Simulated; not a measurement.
# C2H6Cl3NSi: molecular dynamics

The plan is to follow the molecule's vibrations and see whether its bonds hold. The start is relaxed first. Runs: 250 steps of 1 fs at constant energy, with velocities drawn for 1500 K; 250 steps of 0.25 fs under a Langevin thermostat, set from 1000 K to 3000 K by a schedule. SMILES of the start: CN(C)[Si](Cl)(Cl)Cl.

Method: RKS BHLYP-D4/STO-3G.

## 1. The starting structure

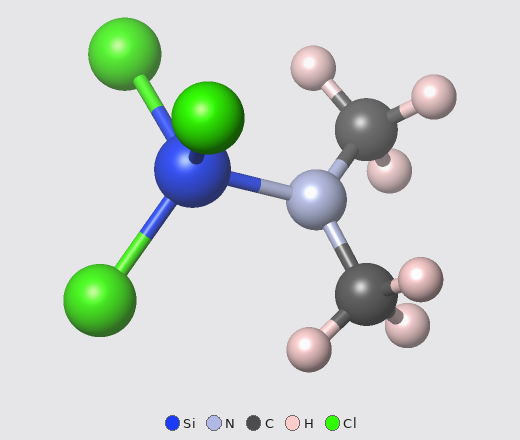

The starting structure, seen from a chosen angle (silicon blue, nitrogen light blue, carbon dark grey, hydrogen pink, chlorine green).

Coordinates:

```xyz
13

Si    0.0000    0.0000    0.0000
N     0.0000    0.0000    1.8200
C    -1.2162   -0.3762    2.5550
H    -1.8642   -0.9999    1.9045
H    -0.9378   -0.9533    3.4614
H    -1.7663    0.5401    2.8549
C     1.2162    0.3762    2.5550
H     1.4641   -0.4163    3.2916
H     2.0585    0.4943    1.8418
H     1.0457    1.3351    3.0874
Cl    2.0086    0.0000   -0.7093
Cl   -1.0032    1.7381   -0.7093
Cl   -1.0032   -1.7381   -0.7093
```

## 2. Preparing the start

input.yaml reads:

```yaml
crystal:
  periodic: [false, false, false]
  atoms:
    - { symbol: Si, position_ang: [0.0, 0.0, 0.0] }
    - { symbol: "N", position_ang: [0.0, 0.0, 1.82] }
    - { symbol: C, position_ang: [-1.2162, -0.3762, 2.555] }
    - { symbol: H, position_ang: [-1.8642, -0.9999, 1.9045] }
    - { symbol: H, position_ang: [-0.9378, -0.9533, 3.4614] }
    - { symbol: H, position_ang: [-1.7663, 0.5401, 2.8549] }
    - { symbol: C, position_ang: [1.2162, 0.3762, 2.555] }
    - { symbol: H, position_ang: [1.4641, -0.4163, 3.2916] }
    - { symbol: H, position_ang: [2.0585, 0.4943, 1.8418] }
    - { symbol: H, position_ang: [1.0457, 1.3351, 3.0874] }
    - { symbol: Cl, position_ang: [2.0086, 0.0, -0.7093] }
    - { symbol: Cl, position_ang: [-1.0032, 1.7381, -0.7093] }
    - { symbol: Cl, position_ang: [-1.0032, -1.7381, -0.7093] }
basis:
  gaussian: { orbitals: STO-3G }
hamiltonian:
  xc: { name: BHLYP }
  dispersion: d4
relax:
  f_tol: 0.02
  max_steps: 40
```

Run with:

```sh
dft run input.yaml --threads 1 --pin off --max-ram 2048MiB --backend cpu --events-out ev --progress --plain --runs-dir out
```

Log, shortened:

```text
Warning: RAYON_NUM_THREADS=1 ignored (pool sized by the plan → 1); use --threads N
[...]
Functional definition: BHLYP
[...]
770 factors; integrals over basis functions are off by at most 9.8e-6 eV
[...]
mean field -48565.96237661 eV, -1784.7661981488 hartree, gradient 4.3e-5 eV, S^2 0.000000; 0 other end points of the search recorded, 0 dependent functions left out
[...]
reference -48565.96253787 eV, -1784.7662040748 hartree; 45, 45 occupied and 12, 12 virtual orbitals, 770 factors
relax step   1: F+E_penalty+E_count = -48566.55453820 eV  Δ(F+E_penalty+E_count) = +0.000e0 eV  max|allowed force component| = 4.194e0 eV/Å  Δτ_max = 0.0000 Å  (21 SCF iters, accepted)
[...]
relax step   3: F+E_penalty+E_count = -48566.96040127 eV  Δ(F+E_penalty+E_count) = -5.242e-2 eV  max|allowed force component| = 2.086e-1 eV/Å  Δτ_max = 0.0725 Å  (25 SCF iters, accepted)
[...]
relax step   5: F+E_penalty+E_count = -48566.97762874 eV  Δ(F+E_penalty+E_count) = -1.488e-2 eV  max|allowed force component| = 1.503e-1 eV/Å  Δτ_max = 0.1272 Å  (23 SCF iters, accepted)
[...]
relax step   7: F+E_penalty+E_count = -48566.98088162 eV  Δ(F+E_penalty+E_count) = -6.166e-4 eV  max|allowed force component| = 5.353e-2 eV/Å  Δτ_max = 0.0825 Å  (24 SCF iters, accepted)
[...]
relax step   8: F+E_penalty+E_count = -48566.98074591 eV  Δ(F+E_penalty+E_count) = +1.357e-4 eV  max|allowed force component| = 5.405e-2 eV/Å  Δτ_max = 0.0290 Å  (25 SCF iters, rejected (line search))
[...]
770 factors; integrals over basis functions are off by at most 1.6e-5 eV
mean field -48566.37655807 eV, -1784.7814190365 hartree, gradient 9.7e-6 eV, S^2 0.000000; 1 other end points of the search recorded, 0 dependent functions left out
[...]
reference -48566.37671923 eV, -1784.7814249591 hartree; 45, 45 occupied and 12, 12 virtual orbitals, 770 factors
Total energy: -48566.98157884 eV, -1784.8036531398 hartree
Atom 0 at     0.009921    -0.020976     0.061353 Å, force     0.000447     0.001550     0.002247 eV/Å
Atom 1 at     0.094907    -0.229812     1.749216 Å, force     0.001416    -0.003323    -0.002017 eV/Å
Atom 2 at    -1.139833    -0.487960     2.525930 Å, force     0.002476     0.000963     0.003188 eV/Å
Atom 3 at    -1.836130    -1.084759     1.927743 Å, force    -0.000071    -0.000851    -0.002580 eV/Å
Atom 4 at    -0.885735    -1.053203     3.429953 Å, force    -0.000546    -0.000989     0.000527 eV/Å
Atom 5 at    -1.642632     0.441814     2.830751 Å, force    -0.002117     0.001014     0.000027 eV/Å
Atom 6 at     1.156877     0.446260     2.529859 Å, force    -0.003256     0.000773     0.001822 eV/Å
Atom 7 at     1.364788    -0.135937     3.434936 Å, force     0.001652    -0.000127    -0.000541 eV/Å
Atom 8 at     2.074466     0.503565     1.935280 Å, force    -0.000331     0.000345    -0.002479 eV/Å
Atom 9 at     0.868023     1.463488     2.833247 Å, force     0.000247     0.001583     0.001095 eV/Å
Atom 10 at     1.931860    -0.167502    -0.726525 Å, force     0.002592    -0.000184    -0.000169 eV/Å
Atom 11 at    -0.769578     1.824048    -0.556904 Å, force     0.000748    -0.000555    -0.000679 eV/Å
Atom 12 at    -1.224735    -1.499025    -0.731138 Å, force    -0.003256    -0.000198    -0.000442 eV/Å
Dipole moment:    -0.003233     0.011974     0.753948 e Å
```

Run time: 26 s. Hardware: 1 thread of Intel Xeon 6975P-C (Granite Rapids), shared host; peak memory 0.19 GiB.

Relaxation path:

```tsv
step	energy from step 1 (eV)	largest force component (eV/Å)
1	0.0000	4.1939
2	-0.3534	1.5036
3	-0.4059	0.2086
4	-0.4082	0.4133
5	-0.4231	0.1503
6	-0.4257	0.0314
7	-0.4263	0.0535
8x	-0.4262	0.0541
9	-0.4269	0.0033
```

Step 1 is the start. 1 step was tried and not accepted (8; marked x where the table lists them).

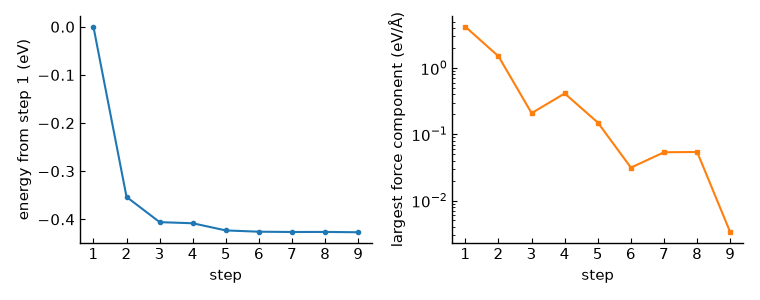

How energy and force went from step to step.

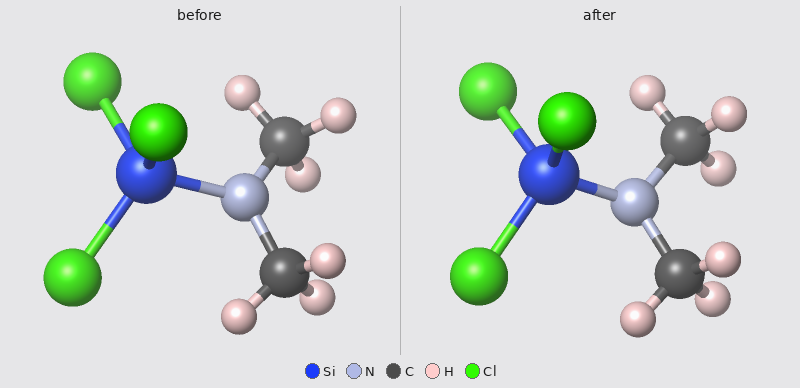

The structure before (left) and after (right), drawn at the same scale.

After: Bond lengths: Si1–N2 1.703 Å, N2–C3 1.481 Å, C3–H4 1.095 Å, C3–H5 1.096 Å, C3–H6 1.100 Å, N2–C7 1.481 Å, C7–H8 1.096 Å, C7–H9 1.095 Å, C7–H10 1.100 Å, Si1–Cl11 2.082 Å, Si1–Cl12 2.096 Å, Si1–Cl13 2.083 Å. Angles (14 of 21 angles, heavy atoms first): Si1–N2–C3 120.0°, Si1–N2–C7 120.1°, C3–N2–C7 113.6°, N2–Si1–Cl11 108.7°, N2–Si1–Cl12 114.8°, N2–Si1–Cl13 108.6°, Cl11–Si1–Cl12 107.1°, Cl11–Si1–Cl13 110.7°, Cl12–Si1–Cl13 107.0°, N2–C3–H4 109.8°, N2–C3–H5 109.2°, N2–C3–H6 112.3°, N2–C7–H8 109.2°, N2–C7–H9 109.8°.

## 3. Run 1

250 steps of 1 fs at constant energy, with velocities drawn for 1500 K, from the relaxed start.

input.yaml reads:

```yaml
crystal:
  periodic: [false, false, false]
  atoms:
    - { symbol: Si, position_ang: [0.009921, -0.020976, 0.061353] }
    - { symbol: "N", position_ang: [0.094907, -0.229812, 1.749216] }
    - { symbol: C, position_ang: [-1.139833, -0.48796, 2.52593] }
    - { symbol: H, position_ang: [-1.83613, -1.084759, 1.927743] }
    - { symbol: H, position_ang: [-0.885735, -1.053203, 3.429953] }
    - { symbol: H, position_ang: [-1.642632, 0.441814, 2.830751] }
    - { symbol: C, position_ang: [1.156877, 0.44626, 2.529859] }
    - { symbol: H, position_ang: [1.364788, -0.135937, 3.434936] }
    - { symbol: H, position_ang: [2.074466, 0.503565, 1.93528] }
    - { symbol: H, position_ang: [0.868023, 1.463488, 2.833247] }
    - { symbol: Cl, position_ang: [1.93186, -0.167502, -0.726525] }
    - { symbol: Cl, position_ang: [-0.769578, 1.824048, -0.556904] }
    - { symbol: Cl, position_ang: [-1.224735, -1.499025, -0.731138] }
basis:
  gaussian: { orbitals: STO-3G }
hamiltonian:
  xc: { name: BHLYP }
  dispersion: d4
md:
  timestep: 1.0
  n_steps: 250
  ensemble: nve
  temperature: 1500.0
  initial_velocities: maxwell_boltzmann
  seed: 62722
```

Run with:

```sh
dft run input.yaml --threads 1 --pin off --max-ram 2048MiB --backend cpu --events-out ev --progress --plain --runs-dir out
```

Log, shortened:

```text
Warning: RAYON_NUM_THREADS=1 ignored (pool sized by the plan → 1); use --threads N
[...]
[... 1 set-up line as earlier in the session ...]
[...]
772 factors; integrals over basis functions are off by at most 1.4e-5 eV
[...]
mean field -48566.37655682 eV, -1784.7814189908 hartree, gradient 2.8e-5 eV, S^2 0.000000; 0 other end points of the search recorded, 0 dependent functions left out
[...]
reference -48566.37671664 eV, -1784.7814248641 hartree; 45, 45 occupied and 12, 12 virtual orbitals, 772 factors
md step     0: t =     0.00 fs  T =  1500.0 K  F+E_penalty+E_count = -48566.98141647 eV  E_kin = 2.132790 eV  conserved = -48564.84862649 eV  (21 SCF iters)
[...]
md step    18: t =    18.00 fs  T =   713.0 K  F+E_penalty+E_count = -48565.84026751 eV  E_kin = 1.013799 eV  conserved = -48564.82646898 eV  (25 SCF iters, 5 dispersion substeps)
[...]
md step    36: t =    36.00 fs  T =   729.8 K  F+E_penalty+E_count = -48565.86475634 eV  E_kin = 1.037633 eV  conserved = -48564.82712301 eV  (26 SCF iters, 5 dispersion substeps)
[...]
md step    54: t =    54.00 fs  T =   676.8 K  F+E_penalty+E_count = -48565.78735967 eV  E_kin = 0.962272 eV  conserved = -48564.82508764 eV  (24 SCF iters, 5 dispersion substeps)
[...]
md step    70: t =    70.00 fs  T =   906.5 K  F+E_penalty+E_count = -48566.11036210 eV  E_kin = 1.288914 eV  conserved = -48564.82144851 eV  (24 SCF iters, 5 dispersion substeps)
md step    71: t =    71.00 fs  T =   825.7 K  F+E_penalty+E_count = -48565.98357273 eV  E_kin = 1.174011 eV  conserved = -48564.80956191 eV  (25 SCF iters, 5 dispersion substeps)
```

## 4. More of the same log: dynamics from the start

Output, continued, shortened:

```text
md step    72: t =    72.00 fs  T =   854.8 K  F+E_penalty+E_count = -48566.03565034 eV  E_kin = 1.215457 eV  conserved = -48564.82019284 eV  (25 SCF iters, 5 dispersion substeps)
[...]
md step    95: t =    95.00 fs  T =   907.7 K  F+E_penalty+E_count = -48566.10380201 eV  E_kin = 1.290666 eV  conserved = -48564.81313645 eV  (25 SCF iters, 5 dispersion substeps)
[...]
md step   118: t =   118.00 fs  T =   691.1 K  F+E_penalty+E_count = -48565.80373889 eV  E_kin = 0.982692 eV  conserved = -48564.82104670 eV  (27 SCF iters, 5 dispersion substeps)
[...]
md step   141: t =   141.00 fs  T =   925.0 K  F+E_penalty+E_count = -48566.13549713 eV  E_kin = 1.315168 eV  conserved = -48564.82032873 eV  (24 SCF iters, 5 dispersion substeps)
[...]
md step   163: t =   163.00 fs  T =   543.4 K  F+E_penalty+E_count = -48565.59034630 eV  E_kin = 0.772649 eV  conserved = -48564.81769776 eV  (26 SCF iters, 5 dispersion substeps)
md step   164: t =   164.00 fs  T =   495.4 K  F+E_penalty+E_count = -48565.50869998 eV  E_kin = 0.704333 eV  conserved = -48564.80436680 eV  (26 SCF iters, 5 dispersion substeps)
```

## 5. The output, continued: dynamics from the start

Output, continued, shortened:

```text
md step   165: t =   165.00 fs  T =   606.2 K  F+E_penalty+E_count = -48565.68638384 eV  E_kin = 0.861872 eV  conserved = -48564.82451175 eV  (23 SCF iters, 5 dispersion substeps)
[...]
md step   183: t =   183.00 fs  T =   767.1 K  F+E_penalty+E_count = -48565.90655008 eV  E_kin = 1.090704 eV  conserved = -48564.81584651 eV  (22 SCF iters, 5 dispersion substeps)
[...]
md step   201: t =   201.00 fs  T =   779.9 K  F+E_penalty+E_count = -48565.91742998 eV  E_kin = 1.108839 eV  conserved = -48564.80859095 eV  (23 SCF iters, 5 dispersion substeps)
[...]
md step   219: t =   219.00 fs  T =   707.4 K  F+E_penalty+E_count = -48565.81729970 eV  E_kin = 1.005760 eV  conserved = -48564.81153947 eV  (25 SCF iters, 5 dispersion substeps)
[...]
Atom 3 at    -0.864307     1.553804     2.945903 Å, force     0.074595     0.124963     0.188932 eV/Å
Atom 4 at    -2.063451     0.767929     1.994915 Å, force    -0.429638    -0.651041    -0.531408 eV/Å
Atom 5 at    -1.381377    -0.019600     3.456348 Å, force    -0.711401    -0.911232     0.952541 eV/Å
Atom 6 at     1.120958    -0.673806     2.437925 Å, force     2.010908    -1.322211     2.966210 eV/Å
Atom 7 at     1.956138     0.024606     2.487568 Å, force     0.277331     0.553432     0.349390 eV/Å
Atom 8 at     1.142352    -1.241121     3.478425 Å, force    -1.440825     1.859624    -2.462545 eV/Å
Atom 9 at     1.457700    -1.417973     1.759494 Å, force     0.629355    -1.332442    -0.984845 eV/Å
Atom 10 at     1.845499    -0.128779    -0.722395 Å, force    -0.024984     0.667871     0.243079 eV/Å
Atom 11 at    -0.932076     1.896202    -0.673178 Å, force    -0.024784    -0.757752     0.426549 eV/Å
Atom 12 at    -0.824705    -1.742792    -0.647325 Å, force    -0.701736     0.732333    -0.066667 eV/Å
Dipole moment:    -0.169431     0.235092     0.769433 e Å
```

Wall time 11 min (1 thread of Intel Xeon 6975P-C (Granite Rapids), shared host); peak memory 0.18 GiB.

## 6. Frames and traces

One step in 13; energies are changes from step 0:

```tsv
time (fs)	T (K)	potential energy change (meV/atom)	total energy change (meV/atom)
0.0	1500	0.0	0.00
13.0	1006	55.6	1.66
26.0	762	83.1	2.35
39.0	769	82.2	2.23
52.0	651	95.6	2.73
65.0	735	85.7	2.00
78.0	817	75.1	0.46
91.0	717	87.8	2.17
104.0	628	98.5	3.09
117.0	599	101.4	2.88
130.0	905	67.0	1.92
143.0	1020	53.9	1.44
156.0	810	76.7	1.17
169.0	619	98.9	2.60
182.0	726	87.6	2.94
195.0	1007	55.5	1.58
208.0	952	60.7	0.78
221.0	761	82.4	1.50
234.0	597	101.2	2.45
247.0	565	105.7	3.41
250.0	666	93.3	2.07
```

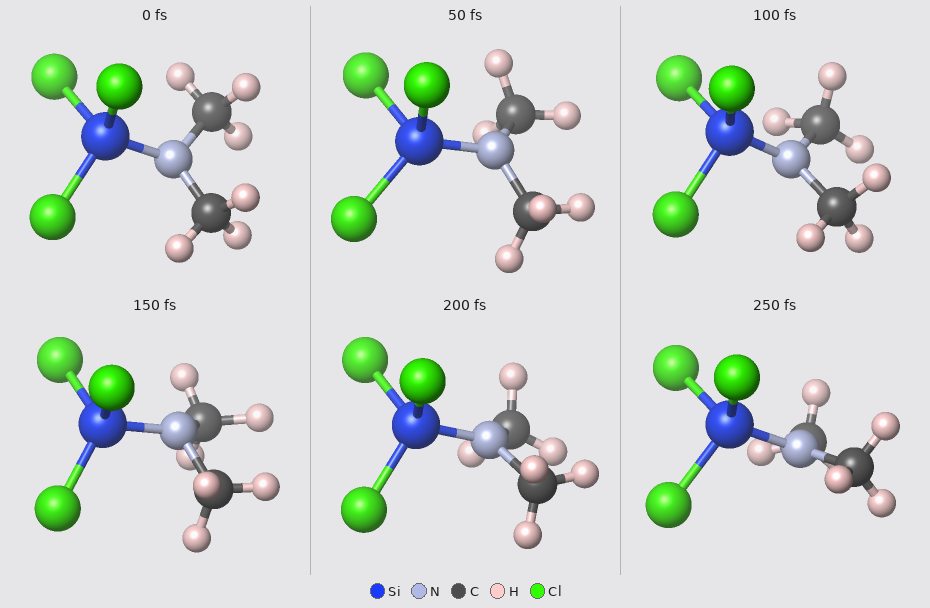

Six frames of the run, seen from a chosen angle. Sticks join atoms within a bonding distance in each frame.

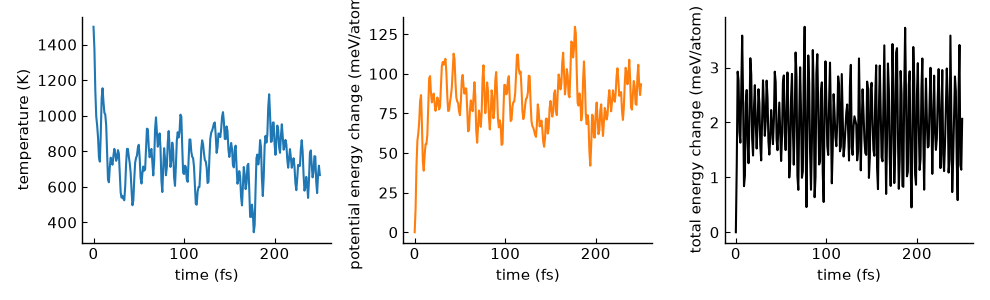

Traces against time; each panel has its own scale.

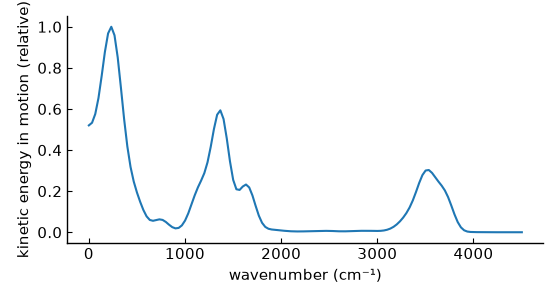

Power spectrum of the mass-weighted velocities; a run of 250 fs resolves no finer than about 270 cm⁻¹.

Maxima of the velocity power spectrum (cm⁻¹, relative height; resolution about 270 cm⁻¹): 230 (100), 1370 (59), 1630 (23), 3540 (30).

(Part 1 of 2 ends here.)
